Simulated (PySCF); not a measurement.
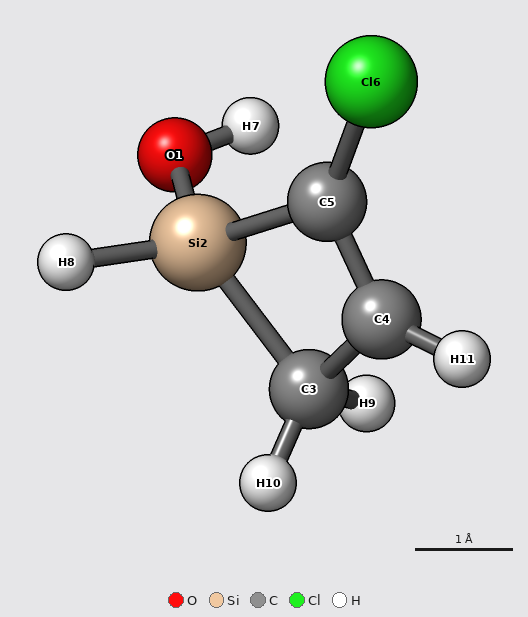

The input geometry of run A (ball-and-stick view, seen at a tilt; atoms are numbered from 1 in the order of the input). Bond lengths as drawn: C–C 1.35 to 1.52 Å, C–Cl 1.71 Å, C–H 1.10 Å, C–Si 1.87 to 1.91 Å, H–O 0.96 Å, H–Si 1.49 Å and O–Si 1.66 Å.

**What a change does: excited-state calculation on C3H5ClOSi**

System: C3H5ClOSi.
Method of run A: TDDFT PBE0/6-31G*, vertical, gas phase, core orbitals frozen in the response (PySCF 2.14.0).

The geometry comes from this level: PBE0-D3(BJ)/def2-SVP. Text and figures count atoms from 1; the logs count them from 0 in places.

### Input, run A
```
{"job": {"kind": "uv", "xc": "PBE0", "basis": "6-31G*"}, "charge": 0, "multiplicity": 1}
O      2.309712     0.072144     0.552740
Si     0.954753    -0.154435    -0.378372
C     -0.581962    -1.047220     0.310108
C     -1.320788     0.233028    -0.028118
C     -0.402574     1.128543    -0.453356
Cl    -0.671545     2.747982    -0.948290
H      2.183446     0.457306     1.425124
H      1.485558    -0.640817    -1.677842
H     -0.567594    -1.273891     1.389268
H     -0.943000    -1.941464    -0.224284
H     -2.406130     0.385663     0.041641
```

The first line tells a small driver script what to run in PySCF; the rest is the geometry in Å.

Launched with:
```bash
OMP_NUM_THREADS=1 python <driver script> task.json out
```

Hardware: 1 CPU thread, shared host.

### Output (run A)
```
coarse grid: 10696 points
cycle   1  E = -941.6757772900  dE =  8.321e-01  |g| = 7.012e-01  |ddm| = 3.264e+00
cycle   2  E = -941.5553755142  dE =  1.204e-01  |g| = 1.053e+00  |ddm| = 1.317e+00
cycle   3  E = -941.7722863405  dE = -2.169e-01  |g| = 1.135e-01  |ddm| = 8.822e-01
cycle   4  E = -941.7751620172  dE = -2.876e-03  |g| = 3.793e-02  |ddm| = 1.426e-01
cycle   5  E = -941.7755070419  dE = -3.450e-04  |g| = 1.183e-02  |ddm| = 4.720e-02
cycle   6  E = -941.7755406011  dE = -3.356e-05  |g| = 3.862e-03  |ddm| = 1.653e-02
cycle   7  E = -941.7755439496  dE = -3.348e-06  |g| = 1.275e-03  |ddm| = 4.292e-03
final grid: 95368 points
cycle   8  E = -941.7133764605  dE = -1.009e-05  |g| = 7.704e-03  |ddm| = 1.678e-02
cycle   9  E = -941.7133568128  dE =  1.965e-05  |g| = 1.178e-02  |ddm| = 1.880e-02
cycle  10  E = -941.7133918200  dE = -3.501e-05  |g| = 1.092e-03  |ddm| = 1.180e-02
cycle  11  E = -941.7133921072  dE = -2.871e-07  |g| = 2.468e-04  |ddm| = 1.155e-03
cycle  12  E = -941.7133921205  dE = -1.334e-08  |g| = 9.512e-05  |ddm| = 3.198e-04
cycle  13  E = -941.7133921225  dE = -2.015e-09  |g| = 3.033e-05  |ddm| = 1.004e-04
cycle  14  E = -941.7133921227  dE = -2.185e-10  |g| = 6.627e-06  |ddm| = 3.812e-05
converged SCF energy = -941.7133921227

Static polarisability (au): isotropic 61.939, principal 44.299 63.520 78.000

Singlet excitations
state   eV       nm        f      main configurations
  1   6.0771    204.0   0.00480   H-1->L 0.93
  2   6.3388    195.6   0.12841   H->L 0.89
  3   6.4617    191.9   0.00173   H-2->L 0.98
  4   7.1332    173.8   0.00184   H->L+1 0.44, H->L+2 0.35, H->L+3 0.20
  5   7.5115    165.1   0.01453   H->L+1 0.50, H->L+3 0.27, H->L+2 0.16
  6   7.7037    160.9   0.01201   H->L+3 0.40, H->L+2 0.33, H-1->L+1 0.14
  7   7.7492    160.0   0.00298   H-3->L 0.75, H-1->L+2 0.13
  8   7.9787    155.4   0.09257   H-1->L+2 0.41, H-1->L+3 0.17, H-1->L+1 0.16
  9   8.0292    154.4   0.03128   H-1->L+1 0.44, H-1->L+2 0.27
 10   8.2868    149.6   0.00281   H-2->L+1 0.71, H-2->L+2 0.14

Triplet excitations (Tamm-Dancoff, eV): 3.9994 5.6017 6.2209 6.5334
```

For run B the input was changed thus:
```diff
-"basis": "6-31G*"
+"basis": "def2-SVP"
```

How does run B compare with run A?

The total energy of run B is 209.3 kcal/mol higher, which measures the change of settings and not a stability. The LUMO goes from −0.30 to −0.44 eV. The dipole moment goes from 2.30 to 2.04 D. The lowest excitation goes from 6.08 to 5.93 eV. The strongest computed line goes from 6.34 to 6.24 eV (the strongest in each run, whichever transition that is). The number of SCF iterations is the same. The basis functions go from 102 to 117.

### Output (run B)
```
coarse grid: 10696 points
cycle   1  E = -941.1685351004  dE =  7.726e-01  |g| = 6.974e-01  |ddm| = 3.584e+00
cycle   2  E = -941.0449997951  dE =  1.235e-01  |g| = 1.057e+00  |ddm| = 1.653e+00
cycle   3  E = -941.2627275897  dE = -2.177e-01  |g| = 1.078e-01  |ddm| = 1.139e+00
cycle   4  E = -941.2652263347  dE = -2.499e-03  |g| = 3.970e-02  |ddm| = 1.449e-01
cycle   5  E = -941.2656058813  dE = -3.795e-04  |g| = 1.225e-02  |ddm| = 5.015e-02
cycle   6  E = -941.2656399833  dE = -3.410e-05  |g| = 4.027e-03  |ddm| = 1.793e-02
cycle   7  E = -941.2656436559  dE = -3.673e-06  |g| = 1.332e-03  |ddm| = 4.927e-03
final grid: 95368 points
cycle   8  E = -941.3797650542  dE = -1.031e-05  |g| = 7.987e-03  |ddm| = 2.191e-02
cycle   9  E = -941.3797425021  dE =  2.255e-05  |g| = 1.255e-02  |ddm| = 2.024e-02
cycle  10  E = -941.3797808077  dE = -3.831e-05  |g| = 9.548e-04  |ddm| = 1.313e-02
cycle  11  E = -941.3797810266  dE = -2.189e-07  |g| = 2.607e-04  |ddm| = 1.210e-03
cycle  12  E = -941.3797810419  dE = -1.533e-08  |g| = 8.500e-05  |ddm| = 3.317e-04
cycle  13  E = -941.3797810435  dE = -1.558e-09  |g| = 2.845e-05  |ddm| = 9.787e-05
cycle  14  E = -941.3797810437  dE = -2.033e-10  |g| = 5.010e-06  |ddm| = 3.940e-05
converged SCF energy = -941.3797810437

Static polarisability (au): isotropic 62.837, principal 46.636 64.982 76.893

Singlet excitations
state   eV       nm        f      main configurations
  1   5.9272    209.2   0.00386   H-1->L 0.95
  2   6.2431    198.6   0.13281   H->L 0.91
  3   6.3909    194.0   0.00258   H-2->L 0.98
  4   7.4264    167.0   0.00744   H->L+3 0.61, H->L+1 0.34
  5   7.5794    163.6   0.00699   H-3->L 0.60, H->L+2 0.28
  6   7.6794    161.5   0.00165   H->L+2 0.53, H-3->L 0.30
  7   7.7463    160.1   0.02460   H->L+1 0.46, H->L+3 0.28, H->L+2 0.16
  8   8.0073    154.8   0.00223   H-1->L+1 0.76
  9   8.2682    150.0   0.05212   H-1->L+3 0.50, H-1->L+2 0.15, H-2->L+1 0.10
 10   8.3455    148.6   0.00244   H-2->L+1 0.43, H-1->L+3 0.13, H-4->L 0.11

Triplet excitations (Tamm-Dancoff, eV): 3.9596 5.4583 6.1541 6.8764
```

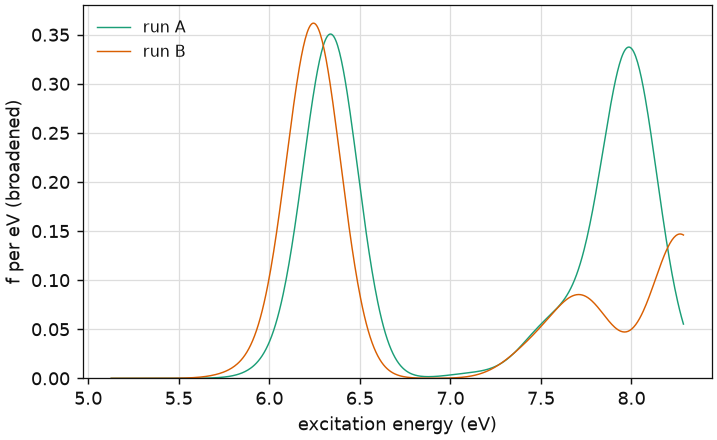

Absorption of the two runs from their computed states, each broadened by a Gaussian of 0.35 eV full width; the range ends where the shorter list of states ends.

### The two runs side by side

```tsv
quantity	run A	run B
outcome	converged	converged
total energy (hartree)	−941.713392	−941.379781
HOMO (eV)	−7.24	−7.28
LUMO (eV)	−0.30	−0.44
dipole moment (D)	2.30	2.04
lowest excitation (eV)	6.08	5.93
SCF iterations	14	14
strongest computed line (eV)	6.34	6.24
basis functions	102	117
wall time (shared host)	12 s	14 s
```

Hardware for the timed runs behind this: one thread of Arm Neoverse V1. The machines were shared with other jobs.
